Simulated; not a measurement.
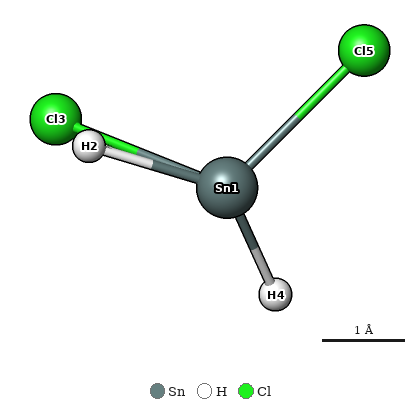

Fig. 1: The input geometry (ball-and-stick view, seen at a tilt; atoms are numbered from 1 in the order of the input). Sticks mark near contacts. Bond lengths as drawn: Cl–Sn 2.39 to 2.65 Å and H–Sn 1.75 to 1.80 Å.

**Molecular dynamics, with input and output: SnH$_{2}$Cl$_{2}$ (part 1 of 3)**

SnH$_{2}$Cl$_{2}$, computed with RKS PBE/def2-SVP.

It belongs to a series of runs on one base structure; here: dynamics from the highest image of the converged band. Figures and captions count atoms from 1; the log counts them from 0 in places.

## What the program printed
```
Engine: dft, aarch64-unknown-linux-gnu
Functional definition: PBE
  parameter kappa = 0.804
  parameter beta = 0.06672455060314922
  exchange = pbe_x(kappa = kappa, mu = beta*pi^2/3)
  correlation = pbe_c(beta = beta)
797 factors; their error is unknown
mean field evaluation 1: about -30890.0319 eV, gradient 2.0e1 eV
mean field evaluation 2: about -30882.8391 eV, gradient 5.0e1 eV
mean field evaluation 4: about -30891.1776 eV, gradient 4.7e0 eV
mean field evaluation 8: about -30891.2375 eV, gradient 8.0e-2 eV
mean field -30891.23749163 eV, -1135.2320389847 hartree, gradient 5.4e-5 eV, S^2 0.000000; 0 other end points of the search recorded, 0 dependent functions left out
the calculation of the forces begins
reference -30891.23752575 eV, -1135.2320402386 hartree; 29, 29 occupied and 43, 43 virtual orbitals, 797 factors
md step     0: t =     0.00 fs  T =   100.0 K  F+E_penalty+E_count = -30891.23749163 eV  E_kin = 0.038778 eV  conserved = -30891.19871363 eV  (25 SCF iters)
these checks for a lower state are left out or cut short: starts, cluster_reference, orbital_swaps, neighbouring_geometries, increment
797 factors; their error is unknown
mean field evaluation 16: about -30891.2647 eV, gradient 1.9e-1 eV
mean field -30891.23737996 eV, -1135.2320348808 hartree, gradient 1.2e-5 eV, S^2 0.000000; 0 other end points of the search recorded, 0 dependent functions left out
the calculation of the forces begins
reference -30891.23741408 eV, -1135.2320361347 hartree; 29, 29 occupied and 43, 43 virtual orbitals, 797 factors
md step     1: t =     0.50 fs  T =    99.7 K  F+E_penalty+E_count = -30891.23737996 eV  E_kin = 0.038666 eV  conserved = -30891.19871369 eV  (23 SCF iters)
[... from here on the SCF iterations and repeated set-up lines of each step are left out, up to the last step ...]
md step     2: t =     1.00 fs  T =    99.2 K  F+E_penalty+E_count = -30891.23717780 eV  E_kin = 0.038464 eV  conserved = -30891.19871362 eV  (22 SCF iters)
md step     3: t =     1.50 fs  T =    98.4 K  F+E_penalty+E_count = -30891.23688600 eV  E_kin = 0.038173 eV  conserved = -30891.19871322 eV  (22 SCF iters)
md step     4: t =     2.00 fs  T =    97.5 K  F+E_penalty+E_count = -30891.23650820 eV  E_kin = 0.037795 eV  conserved = -30891.19871296 eV  (23 SCF iters)
md step     5: t =     2.50 fs  T =    96.3 K  F+E_penalty+E_count = -30891.23604925 eV  E_kin = 0.037337 eV  conserved = -30891.19871233 eV  (23 SCF iters)
md step     6: t =     3.00 fs  T =    94.9 K  F+E_penalty+E_count = -30891.23551714 eV  E_kin = 0.036805 eV  conserved = -30891.19871172 eV  (23 SCF iters)
md step     7: t =     3.50 fs  T =    93.4 K  F+E_penalty+E_count = -30891.23492160 eV  E_kin = 0.036211 eV  conserved = -30891.19871096 eV  (23 SCF iters)
md step     8: t =     4.00 fs  T =    91.7 K  F+E_penalty+E_count = -30891.23427486 eV  E_kin = 0.035565 eV  conserved = -30891.19871006 eV  (23 SCF iters)
md step     9: t =     4.50 fs  T =    90.0 K  F+E_penalty+E_count = -30891.23359150 eV  E_kin = 0.034882 eV  conserved = -30891.19870902 eV  (23 SCF iters)
md step    10: t =     5.00 fs  T =    88.1 K  F+E_penalty+E_count = -30891.23288842 eV  E_kin = 0.034181 eV  conserved = -30891.19870783 eV  (22 SCF iters)
md step    11: t =     5.50 fs  T =    86.3 K  F+E_penalty+E_count = -30891.23218482 eV  E_kin = 0.033478 eV  conserved = -30891.19870651 eV  (23 SCF iters)
md step    12: t =     6.00 fs  T =    84.6 K  F+E_penalty+E_count = -30891.23150202 eV  E_kin = 0.032797 eV  conserved = -30891.19870496 eV  (23 SCF iters)
md step    13: t =     6.50 fs  T =    82.9 K  F+E_penalty+E_count = -30891.23086378 eV  E_kin = 0.032160 eV  conserved = -30891.19870337 eV  (22 SCF iters)
md step    14: t =     7.00 fs  T =    81.5 K  F+E_penalty+E_count = -30891.23029575 eV  E_kin = 0.031594 eV  conserved = -30891.19870165 eV  (22 SCF iters)
md step    15: t =     7.50 fs  T =    80.3 K  F+E_penalty+E_count = -30891.22982576 eV  E_kin = 0.031126 eV  conserved = -30891.19869980 eV  (23 SCF iters)
md step    16: t =     8.00 fs  T =    79.4 K  F+E_penalty+E_count = -30891.22948395 eV  E_kin = 0.030786 eV  conserved = -30891.19869790 eV  (23 SCF iters)
md step    17: t =     8.50 fs  T =    78.9 K  F+E_penalty+E_count = -30891.22930259 eV  E_kin = 0.030607 eV  conserved = -30891.19869581 eV  (22 SCF iters)
md step    18: t =     9.00 fs  T =    79.0 K  F+E_penalty+E_count = -30891.22931661 eV  E_kin = 0.030623 eV  conserved = -30891.19869347 eV  (23 SCF iters)
md step    19: t =     9.50 fs  T =    79.6 K  F+E_penalty+E_count = -30891.22956403 eV  E_kin = 0.030873 eV  conserved = -30891.19869092 eV  (22 SCF iters)
md step    20: t =    10.00 fs  T =    81.0 K  F+E_penalty+E_count = -30891.23008626 eV  E_kin = 0.031398 eV  conserved = -30891.19868813 eV  (23 SCF iters)
md step    21: t =    10.50 fs  T =    83.1 K  F+E_penalty+E_count = -30891.23092872 eV  E_kin = 0.032244 eV  conserved = -30891.19868506 eV  (27 SCF iters)
md step    22: t =    11.00 fs  T =    86.3 K  F+E_penalty+E_count = -30891.23214154 eV  E_kin = 0.033460 eV  conserved = -30891.19868166 eV  (24 SCF iters)
md step    23: t =    11.50 fs  T =    90.5 K  F+E_penalty+E_count = -30891.23378034 eV  E_kin = 0.035102 eV  conserved = -30891.19867788 eV  (28 SCF iters)
md step    24: t =    12.00 fs  T =    96.0 K  F+E_penalty+E_count = -30891.23590706 eV  E_kin = 0.037233 eV  conserved = -30891.19867368 eV  (26 SCF iters)
md step    25: t =    12.50 fs  T =   102.9 K  F+E_penalty+E_count = -30891.23859077 eV  E_kin = 0.039922 eV  conserved = -30891.19866901 eV  (26 SCF iters)
md step    26: t =    13.00 fs  T =   111.5 K  F+E_penalty+E_count = -30891.24190851 eV  E_kin = 0.043245 eV  conserved = -30891.19866382 eV  (26 SCF iters)
md step    27: t =    13.50 fs  T =   121.9 K  F+E_penalty+E_count = -30891.24594613 eV  E_kin = 0.047288 eV  conserved = -30891.19865807 eV  (26 SCF iters)
md step    28: t =    14.00 fs  T =   134.5 K  F+E_penalty+E_count = -30891.25079902 eV  E_kin = 0.052147 eV  conserved = -30891.19865172 eV  (26 SCF iters)
md step    29: t =    14.50 fs  T =   149.4 K  F+E_penalty+E_count = -30891.25657269 eV  E_kin = 0.057928 eV  conserved = -30891.19864471 eV  (26 SCF iters)
md step    30: t =    15.00 fs  T =   167.0 K  F+E_penalty+E_count = -30891.26338356 eV  E_kin = 0.064746 eV  conserved = -30891.19863709 eV  (26 SCF iters)
md step    31: t =    15.50 fs  T =   187.6 K  F+E_penalty+E_count = -30891.27135913 eV  E_kin = 0.072730 eV  conserved = -30891.19862882 eV  (26 SCF iters)
md step    32: t =    16.00 fs  T =   211.5 K  F+E_penalty+E_count = -30891.28063841 eV  E_kin = 0.082019 eV  conserved = -30891.19861990 eV  (26 SCF iters)
md step    33: t =    16.50 fs  T =   239.2 K  F+E_penalty+E_count = -30891.29137202 eV  E_kin = 0.092762 eV  conserved = -30891.19861035 eV  (26 SCF iters)
md step    34: t =    17.00 fs  T =   271.1 K  F+E_penalty+E_count = -30891.30372205 eV  E_kin = 0.105122 eV  conserved = -30891.19860023 eV  (25 SCF iters)
md step    35: t =    17.50 fs  T =   307.6 K  F+E_penalty+E_count = -30891.31786153 eV  E_kin = 0.119272 eV  conserved = -30891.19858961 eV  (26 SCF iters)
md step    36: t =    18.00 fs  T =   349.2 K  F+E_penalty+E_count = -30891.33397351 eV  E_kin = 0.135395 eV  conserved = -30891.19857867 eV  (26 SCF iters)
md step    37: t =    18.50 fs  T =   396.3 K  F+E_penalty+E_count = -30891.35224925 eV  E_kin = 0.153682 eV  conserved = -30891.19856752 eV  (26 SCF iters)
md step    38: t =    19.00 fs  T =   449.6 K  F+E_penalty+E_count = -30891.37288602 eV  E_kin = 0.174330 eV  conserved = -30891.19855647 eV  (26 SCF iters)
md step    39: t =    19.50 fs  T =   509.4 K  F+E_penalty+E_count = -30891.39608356 eV  E_kin = 0.197538 eV  conserved = -30891.19854584 eV  (24 SCF iters)
md step    40: t =    20.00 fs  T =   576.4 K  F+E_penalty+E_count = -30891.42203956 eV  E_kin = 0.223503 eV  conserved = -30891.19853610 eV  (25 SCF iters)
md step    41: t =    20.50 fs  T =   650.9 K  F+E_penalty+E_count = -30891.45094343 eV  E_kin = 0.252416 eV  conserved = -30891.19852782 eV  (26 SCF iters)
md step    42: t =    21.00 fs  T =   733.5 K  F+E_penalty+E_count = -30891.48296773 eV  E_kin = 0.284446 eV  conserved = -30891.19852189 eV  (27 SCF iters)
md step    43: t =    21.50 fs  T =   824.5 K  F+E_penalty+E_count = -30891.51825608 eV  E_kin = 0.319737 eV  conserved = -30891.19851951 eV  (27 SCF iters)
md step    44: t =    22.00 fs  T =   924.2 K  F+E_penalty+E_count = -30891.55690744 eV  E_kin = 0.358385 eV  conserved = -30891.19852216 eV  (24 SCF iters)
md step    45: t =    22.50 fs  T =  1032.6 K  F+E_penalty+E_count = -30891.59895717 eV  E_kin = 0.400426 eV  conserved = -30891.19853126 eV  (24 SCF iters)
md step    46: t =    23.00 fs  T =  1149.6 K  F+E_penalty+E_count = -30891.64435772 eV  E_kin = 0.445810 eV  conserved = -30891.19854796 eV  (24 SCF iters)
md step    47: t =    23.50 fs  T =  1274.9 K  F+E_penalty+E_count = -30891.69296119 eV  E_kin = 0.494388 eV  conserved = -30891.19857342 eV  (25 SCF iters)
md step    48: t =    24.00 fs  T =  1407.7 K  F+E_penalty+E_count = -30891.74450273 eV  E_kin = 0.545894 eV  conserved = -30891.19860908 eV  (24 SCF iters)
md step    49: t =    24.50 fs  T =  1547.1 K  F+E_penalty+E_count = -30891.79858192 eV  E_kin = 0.599926 eV  conserved = -30891.19865620 eV  (24 SCF iters)
md step    50: t =    25.00 fs  T =  1691.5 K  F+E_penalty+E_count = -30891.85464654 eV  E_kin = 0.655931 eV  conserved = -30891.19871514 eV  (24 SCF iters)
md step    51: t =    25.50 fs  T =  1839.2 K  F+E_penalty+E_count = -30891.91199070 eV  E_kin = 0.713207 eV  conserved = -30891.19878388 eV  (24 SCF iters)
md step    52: t =    26.00 fs  T =  1988.0 K  F+E_penalty+E_count = -30891.96977875 eV  E_kin = 0.770919 eV  conserved = -30891.19885950 eV  (24 SCF iters)
md step    53: t =    26.50 fs  T =  2135.6 K  F+E_penalty+E_count = -30892.02708203 eV  E_kin = 0.828142 eV  conserved = -30891.19893983 eV  (24 SCF iters)
md step    54: t =    27.00 fs  T =  2279.4 K  F+E_penalty+E_count = -30892.08291253 eV  E_kin = 0.883890 eV  conserved = -30891.19902209 eV  (24 SCF iters)
md step    55: t =    27.50 fs  T =  2416.7 K  F+E_penalty+E_count = -30892.13626404 eV  E_kin = 0.937162 eV  conserved = -30891.19910196 eV  (24 SCF iters)
md step    56: t =    28.00 fs  T =  2545.2 K  F+E_penalty+E_count = -30892.18617076 eV  E_kin = 0.986996 eV  conserved = -30891.19917494 eV  (24 SCF iters)
md step    57: t =    28.50 fs  T =  2662.7 K  F+E_penalty+E_count = -30892.23176612 eV  E_kin = 1.032528 eV  conserved = -30891.19923821 eV  (24 SCF iters)
md step    58: t =    29.00 fs  T =  2767.1 K  F+E_penalty+E_count = -30892.27232377 eV  E_kin = 1.073034 eV  conserved = -30891.19928954 eV  (24 SCF iters)
md step    59: t =    29.50 fs  T =  2857.2 K  F+E_penalty+E_count = -30892.30728751 eV  E_kin = 1.107959 eV  conserved = -30891.19932804 eV  (24 SCF iters)
md step    60: t =    30.00 fs  T =  2931.9 K  F+E_penalty+E_count = -30892.33628796 eV  E_kin = 1.136936 eV  conserved = -30891.19935225 eV  (24 SCF iters)
md step    61: t =    30.50 fs  T =  2990.8 K  F+E_penalty+E_count = -30892.35915148 eV  E_kin = 1.159788 eV  conserved = -30891.19936333 eV  (24 SCF iters)
md step    62: t =    31.00 fs  T =  3034.0 K  F+E_penalty+E_count = -30892.37588886 eV  E_kin = 1.176527 eV  conserved = -30891.19936226 eV  (25 SCF iters)
md step    63: t =    31.50 fs  T =  3061.8 K  F+E_penalty+E_count = -30892.38667462 eV  E_kin = 1.187324 eV  conserved = -30891.19935110 eV  (26 SCF iters)
md step    64: t =    32.00 fs  T =  3075.2 K  F+E_penalty+E_count = -30892.39181866 eV  E_kin = 1.192487 eV  conserved = -30891.19933139 eV  (26 SCF iters)
md step    65: t =    32.50 fs  T =  3075.0 K  F+E_penalty+E_count = -30892.39173886 eV  E_kin = 1.192433 eV  conserved = -30891.19930613 eV  (25 SCF iters)
md step    66: t =    33.00 fs  T =  3062.7 K  F+E_penalty+E_count = -30892.38692181 eV  E_kin = 1.187644 eV  conserved = -30891.19927758 eV  (26 SCF iters)
md step    67: t =    33.50 fs  T =  3039.5 K  F+E_penalty+E_count = -30892.37788836 eV  E_kin = 1.178642 eV  conserved = -30891.19924671 eV  (26 SCF iters)
md step    68: t =    34.00 fs  T =  3006.8 K  F+E_penalty+E_count = -30892.36517478 eV  E_kin = 1.165960 eV  conserved = -30891.19921474 eV  (26 SCF iters)
md step    69: t =    34.50 fs  T =  2965.9 K  F+E_penalty+E_count = -30892.34931036 eV  E_kin = 1.150126 eV  conserved = -30891.19918485 eV  (26 SCF iters)
md step    70: t =    35.00 fs  T =  2918.2 K  F+E_penalty+E_count = -30892.33078234 eV  E_kin = 1.131625 eV  conserved = -30891.19915773 eV  (26 SCF iters)
md step    71: t =    35.50 fs  T =  2864.8 K  F+E_penalty+E_count = -30892.31002609 eV  E_kin = 1.110894 eV  conserved = -30891.19913225 eV  (26 SCF iters)
md step    72: t =    36.00 fs  T =  2806.5 K  F+E_penalty+E_count = -30892.28743081 eV  E_kin = 1.088321 eV  conserved = -30891.19910995 eV  (26 SCF iters)
md step    73: t =    36.50 fs  T =  2744.4 K  F+E_penalty+E_count = -30892.26332337 eV  E_kin = 1.064231 eV  conserved = -30891.19909228 eV  (27 SCF iters)
md step    74: t =    37.00 fs  T =  2679.0 K  F+E_penalty+E_count = -30892.23795590 eV  E_kin = 1.038878 eV  conserved = -30891.19907760 eV  (26 SCF iters)
md step    75: t =    37.50 fs  T =  2610.9 K  F+E_penalty+E_count = -30892.21152216 eV  E_kin = 1.012457 eV  conserved = -30891.19906485 eV  (26 SCF iters)
md step    76: t =    38.00 fs  T =  2540.4 K  F+E_penalty+E_count = -30892.18417028 eV  E_kin = 0.985115 eV  conserved = -30891.19905491 eV  (27 SCF iters)
md step    77: t =    38.50 fs  T =  2467.8 K  F+E_penalty+E_count = -30892.15600007 eV  E_kin = 0.956953 eV  conserved = -30891.19904736 eV  (27 SCF iters)
md step    78: t =    39.00 fs  T =  2393.2 K  F+E_penalty+E_count = -30892.12707300 eV  E_kin = 0.928033 eV  conserved = -30891.19903991 eV  (26 SCF iters)
md step    79: t =    39.50 fs  T =  2316.8 K  F+E_penalty+E_count = -30892.09743885 eV  E_kin = 0.898407 eV  conserved = -30891.19903146 eV  (26 SCF iters)
md step    80: t =    40.00 fs  T =  2238.7 K  F+E_penalty+E_count = -30892.06715508 eV  E_kin = 0.868134 eV  conserved = -30891.19902135 eV  (26 SCF iters)
md step    81: t =    40.50 fs  T =  2159.2 K  F+E_penalty+E_count = -30892.03630201 eV  E_kin = 0.837293 eV  conserved = -30891.19900872 eV  (26 SCF iters)
md step    82: t =    41.00 fs  T =  2078.5 K  F+E_penalty+E_count = -30892.00500217 eV  E_kin = 0.806011 eV  conserved = -30891.19899130 eV  (26 SCF iters)
md step    83: t =    41.50 fs  T =  1997.2 K  F+E_penalty+E_count = -30891.97344744 eV  E_kin = 0.774479 eV  conserved = -30891.19896823 eV  (26 SCF iters)
md step    84: t =    42.00 fs  T =  1916.0 K  F+E_penalty+E_count = -30891.94191856 eV  E_kin = 0.742980 eV  conserved = -30891.19893847 eV  (26 SCF iters)
md step    85: t =    42.50 fs  T =  1835.8 K  F+E_penalty+E_count = -30891.91080113 eV  E_kin = 0.711899 eV  conserved = -30891.19890197 eV  (25 SCF iters)
md step    86: t =    43.00 fs  T =  1758.0 K  F+E_penalty+E_count = -30891.88059249 eV  E_kin = 0.681734 eV  conserved = -30891.19885843 eV  (27 SCF iters)
md step    87: t =    43.50 fs  T =  1684.2 K  F+E_penalty+E_count = -30891.85190370 eV  E_kin = 0.653095 eV  conserved = -30891.19880910 eV  (25 SCF iters)
md step    88: t =    44.00 fs  T =  1616.1 K  F+E_penalty+E_count = -30891.82544776 eV  E_kin = 0.626692 eV  conserved = -30891.19875537 eV  (25 SCF iters)
md step    89: t =    44.50 fs  T =  1555.8 K  F+E_penalty+E_count = -30891.80201638 eV  E_kin = 0.603317 eV  conserved = -30891.19869981 eV  (24 SCF iters)
md step    90: t =    45.00 fs  T =  1505.5 K  F+E_penalty+E_count = -30891.78244078 eV  E_kin = 0.583795 eV  conserved = -30891.19864587 eV  (24 SCF iters)
md step    91: t =    45.50 fs  T =  1467.2 K  F+E_penalty+E_count = -30891.76753843 eV  E_kin = 0.568941 eV  conserved = -30891.19859765 eV  (24 SCF iters)
md step    92: t =    46.00 fs  T =  1442.8 K  F+E_penalty+E_count = -30891.75804775 eV  E_kin = 0.559488 eV  conserved = -30891.19855983 eV  (24 SCF iters)
md step    93: t =    46.50 fs  T =  1433.8 K  F+E_penalty+E_count = -30891.75455518 eV  E_kin = 0.556018 eV  conserved = -30891.19853708 eV  (24 SCF iters)
md step    94: t =    47.00 fs  T =  1441.3 K  F+E_penalty+E_count = -30891.75742281 eV  E_kin = 0.558890 eV  conserved = -30891.19853307 eV  (24 SCF iters)
md step    95: t =    47.50 fs  T =  1465.2 K  F+E_penalty+E_count = -30891.76672721 eV  E_kin = 0.568177 eV  conserved = -30891.19855025 eV  (24 SCF iters)
md step    96: t =    48.00 fs  T =  1505.1 K  F+E_penalty+E_count = -30891.78221877 eV  E_kin = 0.583630 eV  conserved = -30891.19858913 eV  (24 SCF iters)
md step    97: t =    48.50 fs  T =  1559.3 K  F+E_penalty+E_count = -30891.80331167 eV  E_kin = 0.604664 eV  conserved = -30891.19864797 eV  (24 SCF iters)
md step    98: t =    49.00 fs  T =  1625.6 K  F+E_penalty+E_count = -30891.82910927 eV  E_kin = 0.630387 eV  conserved = -30891.19872270 eV  (24 SCF iters)
md step    99: t =    49.50 fs  T =  1701.1 K  F+E_penalty+E_count = -30891.85846450 eV  E_kin = 0.659657 eV  conserved = -30891.19880763 eV  (24 SCF iters)
md step   100: t =    50.00 fs  T =  1782.4 K  F+E_penalty+E_count = -30891.89006706 eV  E_kin = 0.691171 eV  conserved = -30891.19889626 eV  (24 SCF iters)
md step   101: t =    50.50 fs  T =  1865.9 K  F+E_penalty+E_count = -30891.92254568 eV  E_kin = 0.723564 eV  conserved = -30891.19898177 eV  (26 SCF iters)
md step   102: t =    51.00 fs  T =  1948.3 K  F+E_penalty+E_count = -30891.95457358 eV  E_kin = 0.755515 eV  conserved = -30891.19905838 eV  (26 SCF iters)
md step   103: t =    51.50 fs  T =  2026.5 K  F+E_penalty+E_count = -30891.98496190 eV  E_kin = 0.785840 eV  conserved = -30891.19912154 eV  (26 SCF iters)
md step   104: t =    52.00 fs  T =  2098.0 K  F+E_penalty+E_count = -30892.01273078 eV  E_kin = 0.813562 eV  conserved = -30891.19916883 eV  (26 SCF iters)
md step   105: t =    52.50 fs  T =  2160.9 K  F+E_penalty+E_count = -30892.03714951 eV  E_kin = 0.837949 eV  conserved = -30891.19920016 eV  (26 SCF iters)
md step   106: t =    53.00 fs  T =  2214.0 K  F+E_penalty+E_count = -30892.05774486 eV  E_kin = 0.858529 eV  conserved = -30891.19921604 eV  (25 SCF iters)
md step   107: t =    53.50 fs  T =  2256.6 K  F+E_penalty+E_count = -30892.07428881 eV  E_kin = 0.875070 eV  conserved = -30891.19921892 eV  (26 SCF iters)
md step   108: t =    54.00 fs  T =  2288.8 K  F+E_penalty+E_count = -30892.08676594 eV  E_kin = 0.887555 eV  conserved = -30891.19921093 eV  (26 SCF iters)
md step   109: t =    54.50 fs  T =  2310.9 K  F+E_penalty+E_count = -30892.09533295 eV  E_kin = 0.896137 eV  conserved = -30891.19919553 eV  (26 SCF iters)
md step   110: t =    55.00 fs  T =  2323.7 K  F+E_penalty+E_count = -30892.10026778 eV  E_kin = 0.901092 eV  conserved = -30891.19917573 eV  (26 SCF iters)
md step   111: t =    55.50 fs  T =  2328.0 K  F+E_penalty+E_count = -30892.10192021 eV  E_kin = 0.902766 eV  conserved = -30891.19915430 eV  (26 SCF iters)
md step   112: t =    56.00 fs  T =  2324.9 K  F+E_penalty+E_count = -30892.10066735 eV  E_kin = 0.901534 eV  conserved = -30891.19913334 eV  (26 SCF iters)
md step   113: t =    56.50 fs  T =  2315.1 K  F+E_penalty+E_count = -30892.09687884 eV  E_kin = 0.897764 eV  conserved = -30891.19911460 eV  (25 SCF iters)
```

The PBE/def2-SVP dynamics run behind this (5 atoms in its input) took 6.1 min on one thread of Arm Neoverse V1, with a peak memory of 0.12 GiB. Command: `dft run input.yaml --threads 1 --pin off --max-ram 2048MiB --backend cpu --events-out ev --progress --plain --runs-dir out`. The host was shared, and the program was a development build.
